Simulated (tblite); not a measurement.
Geometry relaxation, with input and output: C4H7N2

The run: geometry relaxation of C4H7N2, multiplicity 2. Method and program: GFN2-xTB geometry optimisation, gas phase (tblite 0.8.0).

It belongs to a series of runs on one base structure; here: H removed from sp3 C.

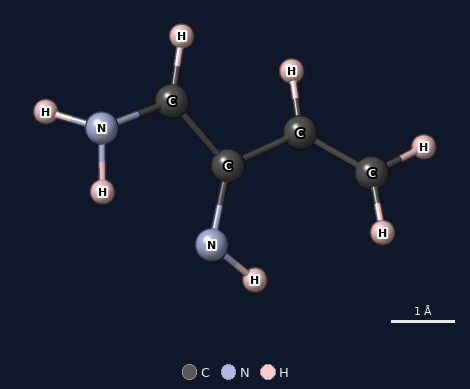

Figure 1. The structure as given in the input (ball-and-stick view, seen at a tilt).

## Results in brief

| quantity | value |
| --- | --- |
| outcome | converged |
| total energy | −486.1758 eV |
| hardware | 1 CPU thread, shared host |
| peak memory | 0.17 GiB |

## Input
```
{"job": {"kind": "relax", "xc": "GFN2-xTB", "basis": "xTB"}, "charge": 0, "multiplicity": 2}
C     -2.229500    -0.441100    -0.632900
C     -1.147000    -0.676000     0.087700
C      0.145000     0.024600    -0.157000
N      0.539100     0.463000    -1.321400
C      1.007800     0.182600     1.040200
N      2.265800     0.946100     0.912300
H     -3.165100    -0.957300    -0.421900
H     -2.251800     0.297400    -1.429600
H     -1.164200    -1.393600     0.918200
H     -0.155100     0.237700    -2.031900
H      0.726100    -0.274700     1.973000
H      2.352800     1.237500    -0.064300
H      3.071600     0.354200     1.109700
```

The first line tells a small driver script what to run in tblite; the rest is the geometry in Å.

Command:
```bash
OMP_NUM_THREADS=1 python <driver script> task.json out
```

## Log
```
step      E/eV     max force
  0    -485.62145    3.237
  1    -485.86820    1.506
  2    -485.95463    0.992
  3    -486.00464    0.681
  4    -486.03021    0.468
  5    -486.04834    0.432
  6    -486.06331    0.261
  7    -486.07104    0.288
  8    -486.08160    0.295
  9    -486.08967    0.305
 10    -486.10062    0.285
 11    -486.11342    0.292
 12    -486.12755    0.306
 13    -486.13777    0.267
 14    -486.14397    0.352
 15    -486.14770    0.207
 16    -486.15059    0.123
 17    -486.15325    0.127
 18    -486.15482    0.135
 19    -486.15718    0.104
 20    -486.15830    0.084
 21    -486.15911    0.078
 22    -486.15988    0.074
 23    -486.16077    0.082
 24    -486.16137    0.064
 25    -486.16170    0.039
 26    -486.16192    0.040
 27    -486.16215    0.053
 28    -486.16237    0.045
 29    -486.16256    0.043
 30    -486.16275    0.037
 31    -486.16297    0.044
 32    -486.16324    0.052
 33    -486.16350    0.045
 34    -486.16373    0.044
 35    -486.16399    0.049
 36    -486.16432    0.058
 37    -486.16470    0.054
 38    -486.16507    0.050
 39    -486.16542    0.046
 40    -486.16582    0.050
 41    -486.16631    0.061
 42    -486.16682    0.058
 43    -486.16727    0.063
 44    -486.16769    0.058
 45    -486.16811    0.055
 46    -486.16851    0.046
 47    -486.16880    0.042
 48    -486.16904    0.043
 49    -486.16933    0.046
 50    -486.16979    0.057
 51    -486.17041    0.060
 52    -486.17100    0.052
 53    -486.17147    0.055
 54    -486.17176    0.062
 55    -486.17207    0.057
 56    -486.17233    0.042
 57    -486.17277    0.039
 58    -486.17292    0.043
 59    -486.17314    0.032
 60    -486.17332    0.034
 61    -486.17364    0.043
 62    -486.17402    0.061
 63    -486.17439    0.055
 64    -486.17459    0.043
 65    -486.17470    0.043
 66    -486.17479    0.029
 67    -486.17489    0.025
 68    -486.17511    0.037
 69    -486.17523    0.025
 70    -486.17536    0.029
 71    -486.17548    0.029
 72    -486.17558    0.025
 73    -486.17567    0.024
 74    -486.17572    0.015
 75    -486.17576    0.012
 76    -486.17577    0.010
 77    -486.17579    0.010
 78    -486.17580    0.010
 79    -486.17581    0.007
```

## Trajectory as extended XYZ (Å, eV, eV/Å), 8 of the 80 frames kept, from step=0 to step=79
```
13
Properties=species:S:1:pos:R:3:forces:R:3 step=0 energy=-485.62145
C    -2.2295   -0.4411   -0.6329   -0.5500  -0.0920  -0.0170
C    -1.1470   -0.6760    0.0877    0.6000   0.0410   0.3300
C     0.1450    0.0246   -0.1570    1.0730   0.2550   1.6800
N     0.5391    0.4630   -1.3214   -0.2210  -0.2770   0.8240
C     1.0078    0.1826    1.0402    1.1860   1.2420  -2.7440
N     2.2658    0.9461    0.9123   -2.3700  -2.1470  -0.1710
H    -3.1651   -0.9573   -0.4219    0.2890   0.2070  -0.1690
H    -2.2518    0.2974   -1.4296    0.0110  -0.2170   0.1810
H    -1.1642   -1.3936    0.9182    0.0160   0.3430  -0.3860
H    -0.1551    0.2377   -2.0319    0.1710   0.1250  -0.1060
H     0.7261   -0.2747    1.9730    0.2960   0.2020  -0.0540
H     2.3528    1.2375   -0.0643   -0.3380   0.0650   0.1880
H     3.0716    0.3542    1.1097   -0.1630   0.2530   0.4440
13
Properties=species:S:1:pos:R:3:forces:R:3 step=11 energy=-486.11342
C    -2.2416   -0.4383   -0.6092    0.0530  -0.0490  -0.0400
C    -1.1474   -0.6426    0.1159   -0.0660  -0.0500   0.0630
C     0.1419    0.0236   -0.1247   -0.1820  -0.0490  -0.1790
N     0.5398    0.4897   -1.2832    0.1280   0.0210  -0.0270
C     1.0428    0.1095    0.9523   -0.2150   0.0420  -0.1930
N     2.1978    0.7962    0.7918    0.0310   0.0480   0.1690
H    -3.1641   -0.9782   -0.4350    0.1780   0.1830  -0.0190
H    -2.2372    0.2864   -1.4151   -0.0940  -0.1530   0.0870
H    -1.1516   -1.3386    0.9465   -0.0780   0.0050  -0.0130
H    -0.1028    0.3137   -2.0550   -0.0040   0.0780   0.2600
H     0.8160   -0.2844    1.9310    0.0260  -0.0710  -0.0750
H     2.2992    1.1795   -0.1410    0.0970  -0.2160   0.0160
H     3.0029    0.4841    1.3080    0.1250   0.2110  -0.0490
13
Properties=species:S:1:pos:R:3:forces:R:3 step=23 energy=-486.16077
C    -2.2382   -0.4463   -0.6171    0.0130  -0.0210  -0.0110
C    -1.1481   -0.6419    0.1129    0.0300  -0.0260   0.0000
C     0.1472    0.0000   -0.1368    0.0380   0.0380  -0.0170
N     0.5525    0.5061   -1.2751   -0.0010   0.0240  -0.0150
C     1.0517    0.0739    0.9376    0.0100  -0.0200   0.0190
N     2.1965    0.7754    0.7724   -0.0030  -0.0360   0.0190
H    -3.1632   -0.9490   -0.4027   -0.0790  -0.0170   0.0140
H    -2.2493    0.2349   -1.4506    0.0000   0.0300  -0.0650
H    -1.1791   -1.3122    0.9605   -0.0050  -0.0160   0.0710
H    -0.1298    0.4118   -2.0196   -0.0310   0.0120  -0.0290
H     0.8313   -0.3483    1.9048    0.0240   0.0270  -0.0050
H     2.3440    1.0441   -0.1930    0.0090   0.0050   0.0310
H     2.9802    0.6520    1.3891   -0.0060   0.0010  -0.0140
13
Properties=species:S:1:pos:R:3:forces:R:3 step=34 energy=-486.16373
C    -2.2369   -0.4624   -0.6228   -0.0010   0.0160  -0.0010
C    -1.1484   -0.6444    0.1157   -0.0040   0.0080  -0.0010
C     0.1477   -0.0019   -0.1431   -0.0190   0.0380   0.0100
N     0.5382    0.5268   -1.2766   -0.0070  -0.0150  -0.0070
C     1.0569    0.0639    0.9287    0.0100  -0.0060  -0.0080
N     2.2095    0.7514    0.7673    0.0150   0.0070   0.0250
H    -3.1758   -0.9385   -0.3976    0.0260  -0.0280   0.0140
H    -2.2392    0.1963   -1.4769    0.0090  -0.0060  -0.0190
H    -1.1842   -1.2890    0.9853   -0.0030   0.0190   0.0040
H    -0.1524    0.4413   -2.0156   -0.0050   0.0080  -0.0080
H     0.8333   -0.3505    1.8985    0.0240  -0.0060  -0.0150
H     2.3676    1.0502   -0.1860   -0.0230  -0.0250   0.0180
H     2.9792    0.6572    1.4055   -0.0220  -0.0110  -0.0130
13
Properties=species:S:1:pos:R:3:forces:R:3 step=45 energy=-486.16811
C    -2.2292   -0.4963   -0.6397   -0.0470   0.0230  -0.0170
C    -1.1546   -0.6012    0.1329   -0.0300  -0.0270  -0.0090
C     0.1397    0.0342   -0.1448   -0.0350  -0.0070   0.0140
N     0.5118    0.5673   -1.2825    0.0140   0.0020   0.0320
C     1.0614    0.0637    0.9174    0.0160  -0.0110  -0.0330
N     2.2235    0.7388    0.7781    0.0300  -0.0010   0.0180
H    -3.1619   -0.9762   -0.3951    0.0260   0.0020  -0.0010
H    -2.2266    0.0954   -1.5424   -0.0040  -0.0330   0.0020
H    -1.2038   -1.1801    1.0470    0.0080   0.0090  -0.0050
H    -0.1996    0.4969   -2.0048    0.0390   0.0190   0.0240
H     0.8475   -0.3938    1.8696   -0.0030   0.0210   0.0090
H     2.3976    1.0562   -0.1650   -0.0180   0.0000  -0.0130
H     2.9897    0.5955    1.4116    0.0050   0.0010  -0.0220
13
Properties=species:S:1:pos:R:3:forces:R:3 step=56 energy=-486.17233
C    -2.2316   -0.5327   -0.6577    0.0020  -0.0040  -0.0250
C    -1.1706   -0.5635    0.1415   -0.0100  -0.0060   0.0060
C     0.1294    0.0629   -0.1316   -0.0120  -0.0270   0.0020
N     0.5143    0.6150   -1.2563   -0.0180   0.0090   0.0130
C     1.0661    0.0540    0.9197   -0.0030   0.0260  -0.0070
N     2.2355    0.7154    0.7741    0.0060  -0.0010  -0.0060
H    -3.1576   -1.0161   -0.3927    0.0360   0.0210  -0.0010
H    -2.2262   -0.0219   -1.6078    0.0240   0.0000   0.0030
H    -1.2393   -1.0791    1.0911    0.0120  -0.0020   0.0150
H    -0.1944    0.5843   -1.9824   -0.0070   0.0040   0.0110
H     0.8608   -0.4130    1.8692   -0.0100   0.0030  -0.0030
H     2.3927    1.0551   -0.1649   -0.0310  -0.0140  -0.0180
H     3.0165    0.5401    1.3801    0.0100  -0.0100   0.0100
13
Properties=species:S:1:pos:R:3:forces:R:3 step=68 energy=-486.17511
C    -2.2119   -0.5755   -0.6793    0.0150   0.0130   0.0180
C    -1.1834   -0.5299    0.1604   -0.0050  -0.0060   0.0030
C     0.1160    0.0922   -0.1142    0.0090  -0.0120   0.0020
N     0.4924    0.6732   -1.2272    0.0030   0.0020   0.0020
C     1.0659    0.0505    0.9241    0.0000   0.0120   0.0090
N     2.2453    0.6892    0.7635    0.0340  -0.0080   0.0120
H    -3.1443   -1.0400   -0.4082   -0.0010  -0.0130  -0.0210
H    -2.1671   -0.1456   -1.6670   -0.0060   0.0070  -0.0100
H    -1.2751   -0.9755    1.1429   -0.0190   0.0010   0.0070
H    -0.2252    0.6750   -1.9446   -0.0110  -0.0020   0.0030
H     0.8639   -0.4298    1.8678    0.0150   0.0050  -0.0030
H     2.3783    1.0347   -0.1780   -0.0020  -0.0010  -0.0020
H     3.0409    0.4820    1.3420   -0.0320   0.0030  -0.0190
13
Properties=species:S:1:pos:R:3:forces:R:3 step=79 energy=-486.17581
C    -2.2023   -0.5890   -0.6884   -0.0040   0.0030  -0.0020
C    -1.1919   -0.5167    0.1711   -0.0020   0.0040  -0.0010
C     0.1094    0.1030   -0.1013    0.0010   0.0020   0.0000
N     0.4811    0.6906   -1.2126    0.0010   0.0030  -0.0010
C     1.0677    0.0518    0.9286    0.0010   0.0030   0.0010
N     2.2512    0.6798    0.7552    0.0050  -0.0040   0.0020
H    -3.1368   -1.0568   -0.4307    0.0010  -0.0010  -0.0010
H    -2.1390   -0.1835   -1.6858    0.0000  -0.0030   0.0010
H    -1.3018   -0.9372    1.1628    0.0000  -0.0040   0.0020
H    -0.2432    0.7046   -1.9231   -0.0010  -0.0030   0.0000
H     0.8754   -0.4319    1.8723    0.0000  -0.0010   0.0000
H     2.3749    1.0260   -0.1875   -0.0020   0.0000   0.0000
H     3.0510    0.4597    1.3216    0.0000   0.0020  -0.0010
```

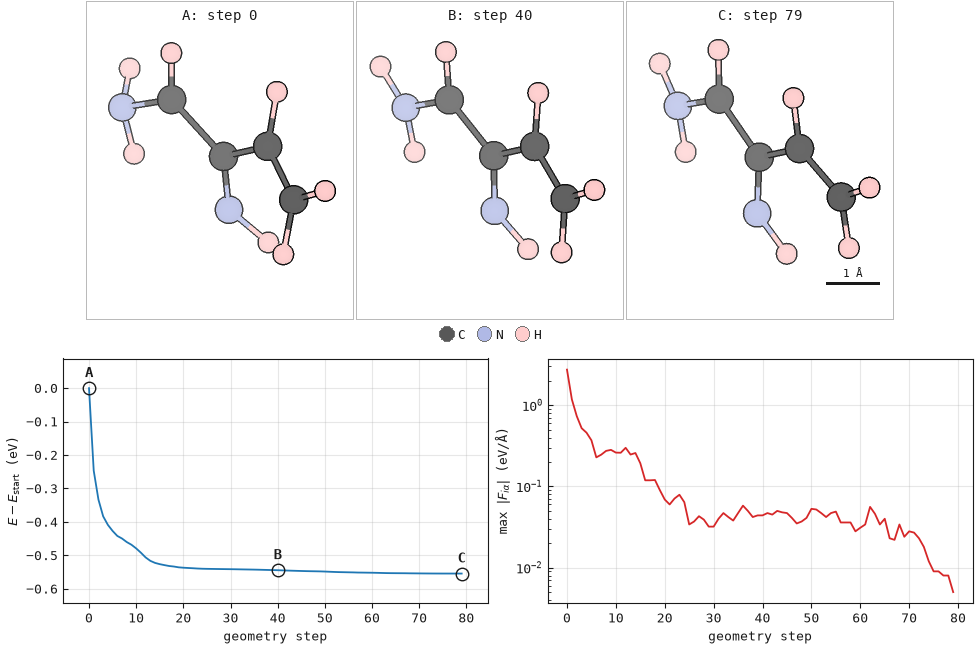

Figure 2. Frames of the relaxation (ball-and-stick view, seen at a tilt) above the curves, on which the letters mark them (steps are counted from 0).

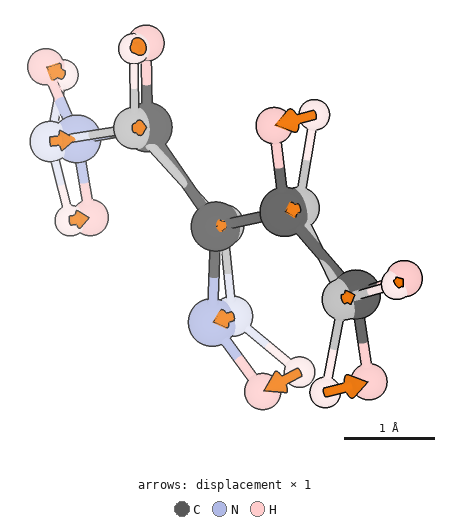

Figure 3. Start (faint) and end (solid) with the displacements as orange arrows, at true length (ball-and-stick view, seen at a tilt). The two geometries are laid on each other by the best rigid fit. The largest move after the best rigid fit is that of H8, 0.56 Å. Largest moves by element: H 0.56 Å, N 0.31 Å, C 0.18 Å. Among the contacts that change: C5–N6 1.477 → 1.351 Å, C3–C5 1.484 → 1.408 Å, C2–C3 1.490 → 1.467 Å, C2–H9 1.098 → 1.083 Å. Among the angles that change: H12–N6–H13 106.4° → 120.2°, C5–N6–H13 110.9° → 121.6°, C5–N6–H12 107.6° → 112.7°. After 79 geometry steps the energy has fallen by 0.554 eV. The largest force component goes from 2.7 to 0.005 eV/Å. (Atoms are counted from 1 in the order of the input.)

Timing: the GFN2-xTB geometry optimisation behind this (13 atoms in its input) took 0.35 s on one thread of Arm Neoverse V1. The machine was shared with other jobs.
